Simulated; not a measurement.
Ta$_{2}$NbO$_{2}$: single-point calculation (part 1 of 3)

- system: Ta$_{2}$NbO$_{2}$ (P4/mmm, 5 atoms in the cell)
- method: DFT PBE, scalar-relativistic, plane waves, PAW, spin-polarised

The structure was made by a generator, so it may or may not be a known phase. Figures and captions count atoms from 1; the log counts them from 0 in places.

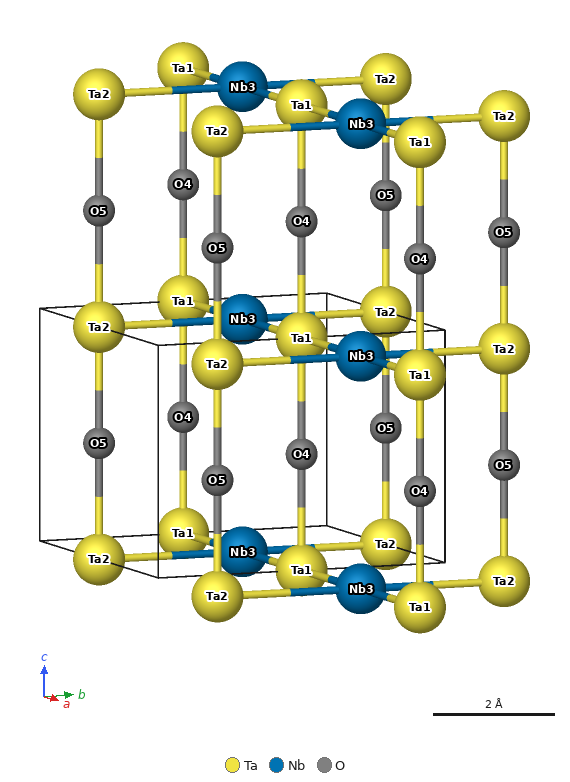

*The structure as given in the input (ball-and-stick view of the cell of the calculation, repeated 2 × 1 × 2, seen slightly off an axis; atoms are numbered from 1 in the order of the input).*

Near neighbours in the crystal (not all of them lie inside the picture): Ta has 2 Nb at 2.58 Å and 2 O at 1.95 Å; Nb has 4 Ta at 2.58 Å; O has 2 Ta at 1.95 Å.

### Key numbers

| quantity | value |
| --- | --- |
| outcome | converged |
| space group (tolerance 0.01 Å) | P4/mmm (123) |
| electrons treated | 51 |
| free energy | −25547.2234 eV |
| Fermi energy | 9.647 eV |
| gap on the k-point mesh | none (metallic) |
| net moment of the cell | 0.00 μB |
| integrated absolute moment | 0.00 μB |
| pressure | −0.03 GPa |
| largest force (length of the vector) | under 0.001 eV/Å |
| hardware | 1 thread of Intel Xeon @ 3.00GHz (Skylake/Cascade Lake), 12 GiB of memory available, shared host |
| wall time | 24 s |
| peak memory | 0.47 GiB |

The electronic state found may not be the lowest one. Warnings of the run: a screening estimate came out negative during mixing; some starting moments were not kept. Spin–orbit coupling is left out, which matters for Ta.

### Input file
```yaml
crystal:
  lattice:
    - [5.1621695154, 0.0, 0.0]
    - [0.0, 5.1621695154, 0.0]
    - [0.0, 0.0, 3.9037011272]
  atoms:
    - { symbol: Ta, position: [0.0, 0.5, 0.0], spin: 1.0 }
    - { symbol: Ta, position: [0.5, 0.0, 0.0], spin: 1.0 }
    - { symbol: Nb, position: [0.5, 0.5, 0.0] }
    - { symbol: O, position: [0.0, 0.5, 0.5] }
    - { symbol: O, position: [0.5, 0.0, 0.5] }
basis:
  ecutwfc: 420
kpoints:
  mp_grid: { grid: [4, 4, 4] }
hamiltonian:
  xc: pbe
scf:
  occupations: { method: gaussian, width: 0.1 }
  lower_state_search: "off"
output:
  forces: true
  stress: true
  eigenvalues: true
  populations: true
magnetization:
  spin_polarized: true
```

Command:
```bash
dft run input.yaml --threads 1 --pin off --max-ram 2560MiB --backend cpu --events-out ev --progress --plain --runs-dir out
```

### The program's output
```
Engine: dft, x86_64-unknown-linux-gnu
Pseudopotentials: kind: paw
Pseudopotential: Ta, paw, valence charge 13, recommended cutoff 420 eV (normal), Ta.paw
Pseudopotential: Nb, paw, valence charge 13, recommended cutoff 420 eV (normal), Nb.paw
Pseudopotential: O, paw, valence charge 6, recommended cutoff 420 eV (normal), O.paw
Functional definition: PBE
  parameter kappa = 0.804
  parameter beta = 0.06672455060314922
  exchange = pbe_x(kappa = kappa, mu = beta*pi^2/3)
  correlation = pbe_c(beta = beta)
Crystal: 5 atoms, lattice volume = 104.026 Å³
Basis set: ecut = 420 eV, 2045 PW (Γ), exchange–correlation on 72×72×54 points (8 copies of the dense FFT grid, shifted against one another)
Bands: 32, of which v1, the nominal top of the filled ones, is band 26 counted from 1 (25 counted from 0)
Symmetry: 16 space group operations
Space group: P4/mmm (ITA 123), of the structure as read, at distance tolerance 4.7e-5 Å
Magnetic group: BNS 123.339 (UNI 999), of the structure as read, at distance tolerance 4.7e-5 Å
k-points: 18 of 64
Non-local potential: Ta, projectors of the file, l = 0: 3, l = 1: 2, l = 2: 2, l = 3: 1
Non-local potential: Nb, projectors of the file, l = 0: 3, l = 1: 2, l = 2: 2, l = 3: 1
Non-local potential: O, projectors of the file, l = 0: 2, l = 1: 2, l = 2: 1
PAW form: soft (Blöchl's): semilocal exchange-correlation on the pseudo side does not see the compensation charge
PAW one-centre angular grid: Ta, 590 points (default); XC on 64 Gauss nodes
PAW one-centre angular grid: Nb, 590 points (default); XC on 64 Gauss nodes
PAW one-centre angular grid: O, 110 points (default); XC on 64 Gauss nodes
Initial density: superposition of atomic densities (chi_scale 0.1, normalization cell, long waves kept (reshape's long-wave potential 0.04 eV rms))
Starting moments: Σ|m| = 2 μB on 2 of 5 sites
Initial wavefunctions: pseudopotential atomic-orbital guess
Functional: x = pbe(κ = 0.804, μ = 0.2195149727645171), c = pbe(β = 0.06672455060314922)
```
